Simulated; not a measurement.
# Calculations on BSiNH$_{8}$

Part 1: Relaxation

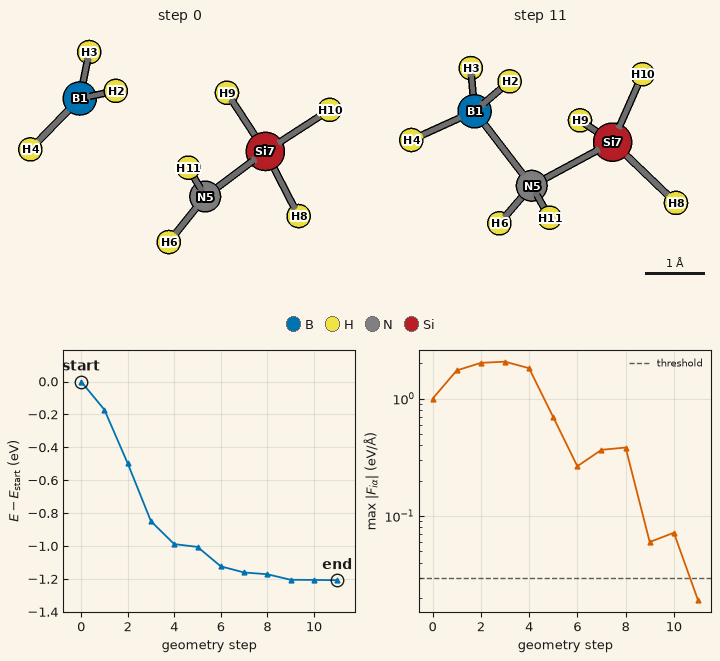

First and last geometry of a relaxation of BSiNH$_{8}$, with the history of the run. The picture is a ball-and-stick view, seen at a tilt.

The run was meant to prepare an end point of a later path (reaction) calculation, from a guessed geometry; whether the relaxed structure still is that end point isn't judged here.

Method: RKS PBE-D4/6-31G*. Settings: no spin polarisation; force threshold 0.03 eV/Å; at most 50 steps.

> Read the history and describe the run.

It converged. The atom that moves furthest after the best rigid fit is H10 (1.02 Å). Largest moves by element: H 1.02 Å, B 0.63 Å, N 0.62 Å, Si 0.29 Å. Some distances before and after: B1–N5 2.733 → 1.671 Å, B1–Si7 3.636 → 2.800 Å, N5–Si7 1.752 → 1.825 Å, B1–H3 1.208 → 1.228 Å. New bonds form, among them: B1–N5 (2.73 → 1.67 Å). Among the angles between lasting bonds that change: H6–N5–Si7 122.6° → 111.2°, N5–Si7–H9 117.0° → 106.3°, Si7–N5–H11 121.8° → 113.7°. After 11 geometry steps the energy has fallen by 1.207 eV. The largest force component goes from 1 to 0.019 eV/Å. Cost: 22 s on 1 thread of Arm Neoverse V2, with other jobs on the host, peak memory 0.13 GiB.

| step | E − E(0), eV | largest force component, eV/Å |
| --- | --- | --- |
| 0 | 0.0000 | 0.9981 |
| 1 | -0.1711 | 1.7376 |
| 2 | -0.4965 | 2.0160 |
| 3 | -0.8489 | 2.0646 |
| 4 | -0.9879 | 1.8162 |
| 5 | -1.0049 | 0.6970 |
| 6 | -1.1230 | 0.2657 |
| 7 | -1.1602 | 0.3666 |
| 8 | -1.1710 | 0.3835 |
| 9 | -1.2046 | 0.0602 |
| 10 | -1.2055 | 0.0721 |
| 11 | -1.2071 | 0.0193 |

Part 2: Relaxation

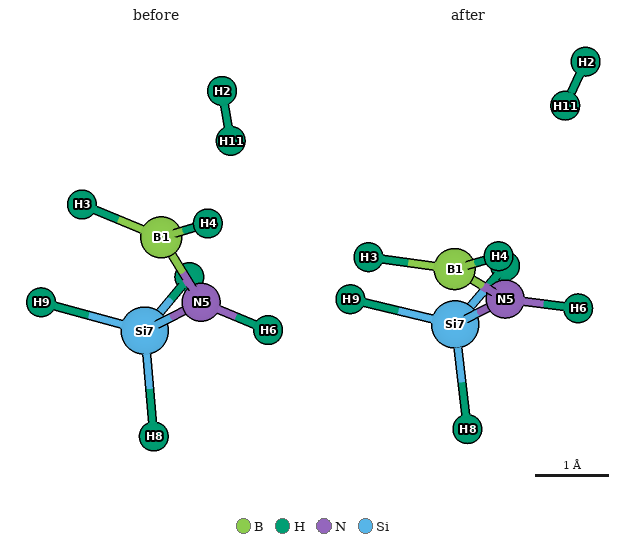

The structure of BSiNH8 before (left) and after (right) a relaxation, at one scale.

A ball-and-stick model, seen from a free direction.

The run was meant to prepare an end point of a later path (reaction) calculation, from a guessed geometry; whether the relaxed structure still is that end point isn't judged here.

Level of theory: RKS PBE-D4/6-31G*. Set-up: no spin polarisation; force threshold 0.03 eV/Å; at most 50 steps.

Q: Describe what moved and what it gained.

A: The largest move after the best rigid fit is that of an H atom, 1.24 Å. Largest moves by element: H 1.24 Å, B 0.57 Å, N 0.19 Å, Si 0.12 Å. Some distances before and after: B–N 1.481 → 1.413 Å, H–H 0.715 → 0.752 Å, N–Si 1.758 → 1.771 Å, B–H 1.201 → 1.207 Å. Over 18 accepted moves (20 points after the start) the energy falls by 7.53 kcal/mol. Largest force component: 1.9 eV/Å at the start, 0.025 eV/Å at the end. The line search rejected the trial steps at points 6, 17 of the run, counted from 0. The forces were under the threshold at step 7 (counted from 0), but the run went on from there. The run took 38 s on 1 thread of Arm Neoverse V2, with other jobs on the host, peak memory 0.13 GiB.

Part 3: Path

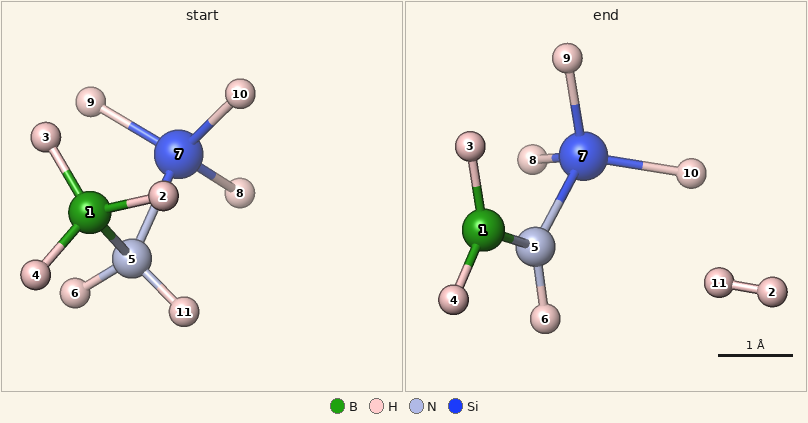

The two relaxed end points of a path for BSiNH8. Style: ball-and-stick. Shown from a free direction.

These are results of an electronic-structure code, RKS PBE-D4/6-31G*, not measurements.

Run with 5 movable images; climbing image; force threshold 0.03 eV/Å; iteration limit 60.

Start:
```xyz
11

B     0.0122   -0.1091    0.4035
H    -0.5039    0.4524    1.3552
H     1.2208    0.0956    0.3266
H    -0.5653    0.0640   -0.6557
N    -0.1156   -1.7389    0.7476
H     0.0387   -2.2778   -0.1151
Si    1.1676   -2.1037    1.9928
H     0.8843   -3.4527    2.5928
H     2.4641   -2.1405    1.2603
H     1.0923   -1.0475    3.0367
H    -1.0697   -1.9567    1.0622
```

End:
```xyz
11

B     0.6238   -0.7726   -0.4654
H    -1.7904    0.4409    2.5176
H     1.6741   -0.1860   -0.3698
H    -0.1458   -0.5631   -1.3718
N     0.2885   -1.7341    0.5139
H    -0.6108   -2.2106    0.3997
Si    1.2759   -2.2229    1.9009
H     1.6944   -3.6615    1.7834
H     2.4796   -1.3371    1.9237
H     0.4926   -2.0784    3.1745
H    -1.3564    0.1102    2.0003
```

What barrier does the band find between them, and by what path?

The highest point, image 4, lies 130.0 kJ/mol above the start and 136.1 kJ/mol above the end; the end is at −6.1 kJ/mol relative to the start. Breaking: B1–H2 (1.22 → 1.36 at the top → 4.02 Å), N5–H11 (1.03 → 1.40 at the top → 2.88 Å). Forming: H2–H11 (2.49 → 1.01 at the top → 0.75 Å). The band converged in 48 iterations. The largest component of the band force went from 11 to 0.025 eV/Å. The climbing image converged on the top of the path. Its vibrational analysis gives one imaginary mode (1229i cm⁻¹), as a transition state must have.

Energies of the converged images:

```csv
image,path (Å),E (kJ/mol)
0,0.00,0.0
1,0.69,1.6
2,1.37,4.5
3,2.06,37.7
4,2.74,130.0
5,4.88,-3.1
6,7.02,-6.1
```

The geometry at the top of the path:

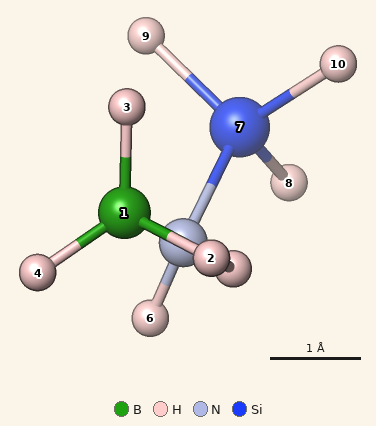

Cost: 6.4 min on 1 thread of Arm Neoverse V2 (shared host), peak memory 0.12 GiB.
